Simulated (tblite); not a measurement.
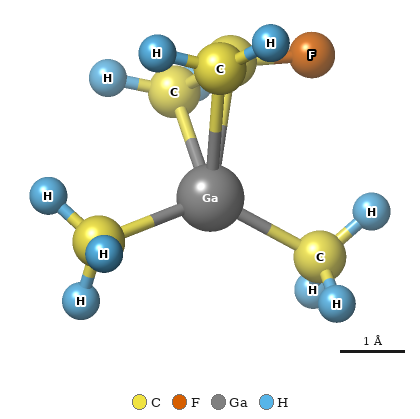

*The starting structure (ball-and-stick view, seen at a tilt). Sticks mark near contacts.*

## C$_{5}$H$_{10}$FGa: saddle-point search

The run: saddle-point search of C$_{5}$H$_{10}$FGa. Method and program: GFN2-xTB saddle search (eigenvector following) and harmonic vibrations, gas phase (tblite 0.8.0).

## Input
```
{"job": {"xc": "GFN2-xTB", "basis": "xTB", "kind": "saddle"}, "charge": 0, "multiplicity": 1}
C      1.489989    -0.745079    -0.780393
C      1.550229     0.587659    -0.343940
F      1.463706     1.513319    -1.330963
C      1.178833     1.054472     0.927584
Ga    -0.532216    -0.104203     0.006946
C     -0.961290    -1.568842     1.352537
C     -1.707558     0.994356    -1.225958
H      1.872897    -1.482465    -0.082843
H      1.789168    -0.920482    -1.806209
H      1.544053     0.474937     1.768717
H      1.250996     2.125550     1.070782
H     -0.133270    -1.704588     2.050530
H     -1.140265    -2.515117     0.837886
H     -1.859427    -1.325012     1.921812
H     -2.463702     0.366176    -1.703229
H     -1.112938     1.478089    -2.002679
H     -2.229205     1.771232    -0.660577
```

The first line tells a small driver script what to run in tblite; the rest is the geometry in Å.

Hardware: 1 CPU thread, shared host.

Command:
```bash
OMP_NUM_THREADS=1 python <driver script> task.json out
```

## The program's output
```
step      E/eV     max force
  0    -589.24363   0.0260
  1    -589.24550   0.1154
  2    -589.24475   0.0095
  3    -589.24578   0.0602
  4    -589.24530   0.0228
  5    -589.24584   0.0116
  6    -589.24637   0.0090
  7    -589.24705   0.0459
  8    -589.24665   0.0071
  9    -589.24703   0.0124
 10    -589.24735   0.0171
 11    -589.24769   0.0107
 12    -589.24804   0.0239
 13    -589.24830   0.0320
 14    -589.24844   0.0513
 15    -589.24832   0.0760
 16    -589.24876   0.0193
 17    -589.24887   0.0385
 18    -589.24903   0.0345
 19    -589.24919   0.0466
 20    -589.24940   0.0367
 21    -589.24970   0.0584
 22    -589.24988   0.0095
 23    -589.24996   0.0240
 24    -589.24936   0.1547
 25    -589.25009   0.0359
 26    -589.25036   0.0149
 27    -589.25035   0.0780
 28    -589.25048   0.0092
 29    -589.25059   0.0242
 30    -589.25069   0.0305
 31    -589.25082   0.0184
 32    -589.25088   0.0203
 33    -589.25093   0.0140
 34    -589.25096   0.0108
 35    -589.25098   0.0077
 36    -589.25099   0.0033
lowest wavenumbers (cm-1): -139.4 57.5 81.2 109.4 122.4 126.3
```

## Trajectory as extended XYZ (Å, eV, eV/Å), 12 frames, from step=0 to step=36
```
17
Properties=species:S:1:pos:R:3:forces:R:3 step=0 energy=-589.24363
C     1.4900   -0.7451   -0.7804    0.0060  -0.0020  -0.0070
C     1.5502    0.5877   -0.3439    0.0090   0.0170   0.0140
F     1.4637    1.5133   -1.3310   -0.0130  -0.0070  -0.0110
C     1.1788    1.0545    0.9276   -0.0190  -0.0020   0.0000
Ga   -0.5322   -0.1042    0.0069    0.0010   0.0000   0.0260
C    -0.9613   -1.5688    1.3525    0.0020   0.0000   0.0010
C    -1.7076    0.9944   -1.2260    0.0000   0.0060  -0.0100
H     1.8729   -1.4825   -0.0828   -0.0040  -0.0090   0.0140
H     1.7892   -0.9205   -1.8062   -0.0050   0.0070  -0.0120
H     1.5441    0.4749    1.7687    0.0110  -0.0030  -0.0080
H     1.2510    2.1255    1.0708    0.0030   0.0010   0.0120
H    -0.1333   -1.7046    2.0505    0.0070  -0.0050  -0.0090
H    -1.1403   -2.5151    0.8379   -0.0080   0.0010   0.0010
H    -1.8594   -1.3250    1.9218    0.0030   0.0100  -0.0030
H    -2.4637    0.3662   -1.7032   -0.0010  -0.0050  -0.0070
H    -1.1129    1.4781   -2.0027    0.0100  -0.0040  -0.0130
H    -2.2292    1.7712   -0.6606    0.0000  -0.0030   0.0110
17
Properties=species:S:1:pos:R:3:forces:R:3 step=3 energy=-589.24578
C     1.4874   -0.7378   -0.7840    0.0010   0.0010  -0.0010
C     1.5472    0.5937   -0.3394    0.0010   0.0020   0.0030
F     1.4522    1.5229   -1.3226   -0.0010   0.0010  -0.0010
C     1.1798    1.0506    0.9357   -0.0020  -0.0010   0.0010
Ga   -0.5320   -0.1079    0.0058   -0.0020  -0.0010   0.0040
C    -0.9623   -1.5611    1.3617   -0.0140  -0.0310   0.0260
C    -1.7025    0.9823   -1.2398   -0.0110   0.0010  -0.0050
H     1.8767   -1.4785   -0.0930    0.0000  -0.0010   0.0010
H     1.7821   -0.9042   -1.8128   -0.0010   0.0020  -0.0010
H     1.5478    0.4621    1.7694    0.0010  -0.0010  -0.0010
H     1.2508    2.1201    1.0907    0.0000  -0.0010   0.0030
H    -0.1011   -1.7504    2.0077   -0.0430   0.0010  -0.0320
H    -1.2264   -2.4914    0.8507    0.0080   0.0490   0.0340
H    -1.8116   -1.2712    1.9854    0.0500  -0.0170  -0.0280
H    -2.4243    0.3417   -1.7539    0.0110   0.0070   0.0060
H    -1.0986    1.4991   -1.9880   -0.0040  -0.0040   0.0010
H    -2.2653    1.7299   -0.6735    0.0070  -0.0090  -0.0080
17
Properties=species:S:1:pos:R:3:forces:R:3 step=6 energy=-589.24637
C     1.4901   -0.7297   -0.7849    0.0010   0.0010   0.0000
C     1.5441    0.5997   -0.3338    0.0000   0.0010   0.0010
F     1.4423    1.5333   -1.3124    0.0000   0.0000   0.0010
C     1.1756    1.0484    0.9440    0.0000   0.0000   0.0000
Ga   -0.5325   -0.1092    0.0063    0.0000   0.0000   0.0000
C    -0.9621   -1.5648    1.3597   -0.0020  -0.0030   0.0030
C    -1.6999    0.9780   -1.2453   -0.0010   0.0020  -0.0030
H     1.8831   -1.4723   -0.0980    0.0000   0.0010   0.0000
H     1.7841   -0.8896   -1.8150    0.0000   0.0010   0.0000
H     1.5464    0.4564    1.7739    0.0000   0.0000   0.0000
H     1.2433    2.1173    1.1051    0.0000  -0.0010   0.0010
H    -0.0992   -1.7614    1.9987   -0.0030  -0.0030  -0.0070
H    -1.2351   -2.4906    0.8489   -0.0040   0.0070   0.0040
H    -1.8040   -1.2722    1.9892    0.0080   0.0010   0.0000
H    -2.4623    0.3470   -1.7093    0.0020   0.0020   0.0010
H    -1.1009    1.4391   -2.0330   -0.0030  -0.0040   0.0020
H    -2.2131    1.7706   -0.6940    0.0020  -0.0040  -0.0040
17
Properties=species:S:1:pos:R:3:forces:R:3 step=9 energy=-589.24703
C     1.4932   -0.7237   -0.7850    0.0000   0.0010   0.0000
C     1.5420    0.6041   -0.3291    0.0000   0.0000   0.0000
F     1.4366    1.5409   -1.3044    0.0000   0.0000   0.0010
C     1.1710    1.0471    0.9502    0.0000   0.0000   0.0000
Ga   -0.5329   -0.1099    0.0063    0.0000   0.0000   0.0000
C    -0.9617   -1.5661    1.3590   -0.0020  -0.0060   0.0050
C    -1.6980    0.9731   -1.2512   -0.0040   0.0050  -0.0050
H     1.8884   -1.4675   -0.1008    0.0000   0.0000   0.0000
H     1.7875   -0.8788   -1.8157    0.0000   0.0010   0.0000
H     1.5432    0.4530    1.7780    0.0000   0.0000   0.0000
H     1.2359    2.1154    1.1153   -0.0010   0.0000   0.0010
H    -0.0883   -1.7847    1.9766   -0.0070  -0.0020  -0.0080
H    -1.2661   -2.4825    0.8489   -0.0020   0.0100   0.0060
H    -1.7827   -1.2602    2.0099    0.0110  -0.0020  -0.0030
H    -2.4794    0.3470   -1.6900    0.0060   0.0060   0.0030
H    -1.1016    1.4048   -2.0576   -0.0070  -0.0050   0.0070
H    -2.1873    1.7881   -0.7103    0.0050  -0.0080  -0.0080
17
Properties=species:S:1:pos:R:3:forces:R:3 step=13 energy=-589.24830
C     1.5031   -0.7068   -0.7847    0.0000   0.0020   0.0000
C     1.5355    0.6164   -0.3164    0.0000   0.0000   0.0000
F     1.4182    1.5614   -1.2828    0.0000  -0.0010   0.0010
C     1.1566    1.0434    0.9667    0.0000   0.0000  -0.0010
Ga   -0.5342   -0.1128    0.0060   -0.0010   0.0010   0.0000
C    -0.9607   -1.5709    1.3570   -0.0050  -0.0130   0.0120
C    -1.6922    0.9599   -1.2672   -0.0100   0.0150  -0.0130
H     1.9046   -1.4533   -0.1074    0.0000   0.0010   0.0000
H     1.7986   -0.8491   -1.8169    0.0000   0.0000   0.0010
H     1.5334    0.4448    1.7893    0.0000   0.0000   0.0000
H     1.2126    2.1107    1.1422    0.0000  -0.0010   0.0000
H    -0.0625   -1.8528    1.9109   -0.0210   0.0030  -0.0120
H    -1.3535   -2.4571    0.8534    0.0070   0.0190   0.0140
H    -1.7171   -1.2299    2.0671    0.0190  -0.0100  -0.0140
H    -2.5258    0.3548   -1.6347    0.0180   0.0180   0.0070
H    -1.1068    1.3064   -2.1225   -0.0190  -0.0100   0.0230
H    -2.1100    1.8349   -0.7600    0.0110  -0.0240  -0.0180
17
Properties=species:S:1:pos:R:3:forces:R:3 step=16 energy=-589.24876
C     1.5097   -0.6964   -0.7835    0.0000   0.0010   0.0000
C     1.5309    0.6242   -0.3087    0.0000   0.0000   0.0000
F     1.4054    1.5731   -1.2705    0.0000   0.0000   0.0000
C     1.1471    1.0421    0.9763    0.0000   0.0000   0.0000
Ga   -0.5351   -0.1155    0.0054    0.0000   0.0000   0.0000
C    -0.9601   -1.5751    1.3553    0.0000  -0.0030   0.0030
C    -1.6882    0.9522   -1.2767   -0.0070   0.0080  -0.0080
H     1.9157   -1.4433   -0.1097    0.0000   0.0000   0.0000
H     1.8066   -0.8314   -1.8163    0.0000   0.0000   0.0000
H     1.5270    0.4416    1.7961    0.0000   0.0000   0.0000
H     1.1965    2.1088    1.1574    0.0000   0.0000   0.0000
H    -0.0511   -1.8983    1.8661   -0.0060   0.0020  -0.0030
H    -1.4087   -2.4382    0.8598    0.0030   0.0040   0.0030
H    -1.6706   -1.2144    2.1014    0.0040  -0.0030  -0.0040
H    -2.5532    0.3664   -1.5992    0.0120   0.0110   0.0050
H    -1.1135    1.2431   -2.1590   -0.0110  -0.0050   0.0130
H    -2.0581    1.8613   -0.7940    0.0070  -0.0150  -0.0100
17
Properties=species:S:1:pos:R:3:forces:R:3 step=19 energy=-589.24919
C     1.5148   -0.6873   -0.7810    0.0000   0.0000   0.0000
C     1.5240    0.6318   -0.3020    0.0000   0.0000   0.0000
F     1.3848    1.5822   -1.2610    0.0010   0.0000   0.0000
C     1.1384    1.0422    0.9848    0.0000   0.0000   0.0000
Ga   -0.5364   -0.1199    0.0051   -0.0010   0.0010  -0.0010
C    -0.9590   -1.5850    1.3498    0.0020   0.0040  -0.0050
C    -1.6833    0.9499   -1.2813   -0.0200   0.0190  -0.0170
H     1.9276   -1.4326   -0.1095    0.0000   0.0000   0.0000
H     1.8120   -0.8165   -1.8144    0.0000   0.0000   0.0000
H     1.5241    0.4418    1.8020    0.0000   0.0000   0.0000
H     1.1793    2.1086    1.1696    0.0000   0.0000   0.0000
H    -0.0485   -1.9131    1.8539    0.0080  -0.0020   0.0040
H    -1.4126   -2.4441    0.8530   -0.0030  -0.0070  -0.0050
H    -1.6640   -1.2259    2.1013   -0.0060   0.0030   0.0050
H    -2.6028    0.4096   -1.5251    0.0340   0.0260   0.0080
H    -1.1363    1.1472   -2.2072   -0.0260  -0.0070   0.0330
H    -1.9619    1.9111   -0.8379    0.0110  -0.0390  -0.0230
17
Properties=species:S:1:pos:R:3:forces:R:3 step=22 energy=-589.24988
C     1.5170   -0.6813   -0.7781    0.0000   0.0000   0.0000
C     1.5182    0.6373   -0.2973    0.0000   0.0000   0.0000
F     1.3676    1.5875   -1.2553    0.0000   0.0000   0.0000
C     1.1330    1.0434    0.9906    0.0000   0.0000   0.0000
Ga   -0.5377   -0.1237    0.0049    0.0000   0.0000   0.0000
C    -0.9576   -1.5951    1.3435   -0.0020  -0.0050   0.0040
C    -1.6798    0.9510   -1.2819   -0.0020   0.0000  -0.0010
H     1.9356   -1.4246   -0.1080    0.0000   0.0000   0.0000
H     1.8143   -0.8070   -1.8120    0.0000   0.0000   0.0000
H     1.5233    0.4440    1.8062    0.0000   0.0000   0.0000
H     1.1671    2.1098    1.1771    0.0000   0.0000   0.0000
H    -0.0491   -1.9078    1.8620   -0.0070   0.0010  -0.0040
H    -1.3890   -2.4620    0.8393    0.0040   0.0070   0.0050
H    -1.6807   -1.2473    2.0838    0.0060  -0.0040  -0.0060
H    -2.6435    0.4645   -1.4505    0.0020   0.0020   0.0020
H    -1.1708    1.0605   -2.2422   -0.0020  -0.0010   0.0010
H    -1.8682    1.9508   -0.8820    0.0020  -0.0010  -0.0020
17
Properties=species:S:1:pos:R:3:forces:R:3 step=26 energy=-589.25036
C     1.5202   -0.6742   -0.7759    0.0000   0.0010   0.0000
C     1.5136    0.6432   -0.2918    0.0000   0.0000   0.0000
F     1.3545    1.5945   -1.2477    0.0000   0.0000   0.0000
C     1.1269    1.0439    0.9973    0.0000   0.0000   0.0000
Ga   -0.5385   -0.1268    0.0043    0.0000   0.0000   0.0000
C    -0.9564   -1.6027    1.3385   -0.0010  -0.0030   0.0020
C    -1.6768    0.9495   -1.2848   -0.0050   0.0070  -0.0070
H     1.9433   -1.4165   -0.1077    0.0000   0.0000   0.0000
H     1.8182   -0.7954   -1.8101    0.0000   0.0000   0.0000
H     1.5204    0.4441    1.8110    0.0000   0.0000   0.0000
H     1.1552    2.1099    1.1867    0.0000   0.0000   0.0000
H    -0.0475   -1.9153    1.8560   -0.0040   0.0010  -0.0020
H    -1.3863   -2.4689    0.8319    0.0020   0.0030   0.0030
H    -1.6800   -1.2582    2.0796    0.0030  -0.0020  -0.0030
H    -2.6727    0.5121   -1.3897    0.0110   0.0070   0.0010
H    -1.2048    0.9840   -2.2700   -0.0080  -0.0010   0.0120
H    -1.7893    1.9768   -0.9274    0.0020  -0.0130  -0.0070
17
Properties=species:S:1:pos:R:3:forces:R:3 step=29 energy=-589.25059
C     1.5222   -0.6698   -0.7747    0.0000   0.0000   0.0000
C     1.5110    0.6468   -0.2884    0.0000   0.0000   0.0000
F     1.3477    1.5988   -1.2430    0.0000   0.0000   0.0000
C     1.1231    1.0442    1.0012    0.0000   0.0000   0.0000
Ga   -0.5390   -0.1286    0.0039    0.0000   0.0000   0.0000
C    -0.9557   -1.6070    1.3357    0.0000   0.0000   0.0000
C    -1.6750    0.9483   -1.2869   -0.0090   0.0110  -0.0100
H     1.9478   -1.4116   -0.1075    0.0000   0.0000   0.0000
H     1.8209   -0.7883   -1.8089    0.0000   0.0000   0.0000
H     1.5180    0.4441    1.8140    0.0000   0.0000   0.0000
H     1.1479    2.1100    1.1925    0.0000   0.0000   0.0000
H    -0.0459   -1.9224    1.8496    0.0000   0.0000   0.0000
H    -1.3886   -2.4711    0.8285    0.0000   0.0000   0.0000
H    -1.6763   -1.2630    2.0797    0.0000   0.0000   0.0000
H    -2.6868    0.5406   -1.3562    0.0190   0.0110   0.0010
H    -1.2264    0.9406   -2.2839   -0.0120   0.0000   0.0190
H    -1.7449    1.9883   -0.9556    0.0010  -0.0220  -0.0100
17
Properties=species:S:1:pos:R:3:forces:R:3 step=32 energy=-589.25088
C     1.5250   -0.6629   -0.7724    0.0000   0.0000   0.0000
C     1.5077    0.6525   -0.2829    0.0000   0.0000   0.0000
F     1.3396    1.6057   -1.2357    0.0000   0.0000   0.0000
C     1.1175    1.0450    1.0074    0.0000   0.0000   0.0000
Ga   -0.5394   -0.1311    0.0029    0.0000   0.0000   0.0000
C    -0.9544   -1.6139    1.3304    0.0000   0.0000   0.0000
C    -1.6729    0.9466   -1.2894   -0.0070   0.0090  -0.0090
H     1.9537   -1.4043   -0.1069    0.0000   0.0000   0.0000
H     1.8253   -0.7772   -1.8068    0.0000   0.0000   0.0000
H     1.5139    0.4442    1.8189    0.0000   0.0000   0.0000
H     1.1374    2.1104    1.2016    0.0000   0.0000   0.0000
H    -0.0441   -1.9296    1.8432    0.0000   0.0000   0.0000
H    -1.3863   -2.4771    0.8208    0.0000   0.0000   0.0000
H    -1.6753   -1.2728    2.0755    0.0000   0.0000   0.0000
H    -2.7066    0.5918   -1.2994    0.0170   0.0080  -0.0010
H    -1.2686    0.8700   -2.3023   -0.0090   0.0020   0.0170
H    -1.6726    2.0025   -1.0048   -0.0010  -0.0190  -0.0070
17
Properties=species:S:1:pos:R:3:forces:R:3 step=36 energy=-589.25099
C     1.5274   -0.6574   -0.7705    0.0000   0.0000   0.0000
C     1.5061    0.6571   -0.2783    0.0000   0.0000   0.0000
F     1.3365    1.6116   -1.2295    0.0000   0.0000   0.0000
C     1.1134    1.0459    1.0122    0.0000   0.0000   0.0000
Ga   -0.5392   -0.1327    0.0016    0.0000   0.0000   0.0000
C    -0.9533   -1.6190    1.3255    0.0000   0.0000   0.0000
C    -1.6722    0.9452   -1.2911   -0.0010   0.0010  -0.0020
H     1.9576   -1.3989   -0.1060    0.0000   0.0000   0.0000
H     1.8297   -0.7685   -1.8046    0.0000   0.0000   0.0000
H     1.5097    0.4442    1.8230    0.0000   0.0000   0.0000
H     1.1300    2.1108    1.2090    0.0000   0.0000   0.0000
H    -0.0429   -1.9344    1.8384    0.0000   0.0000   0.0000
H    -1.3832   -2.4817    0.8136    0.0000   0.0000   0.0000
H    -1.6754   -1.2807    2.0706    0.0000   0.0000   0.0000
H    -2.7190    0.6353   -1.2531    0.0030   0.0010   0.0000
H    -1.3086    0.8142   -2.3134   -0.0010   0.0010   0.0030
H    -1.6166    2.0091   -1.0473    0.0000  -0.0030  -0.0010
```

## Summary

```csv
quantity,value
outcome,converged
total energy,−589.2510 eV
point group,Cs
wall time,8 s
peak memory,0.2 GiB
```

Hardware used: one thread of Arm Neoverse V2. The machine was shared with other jobs.
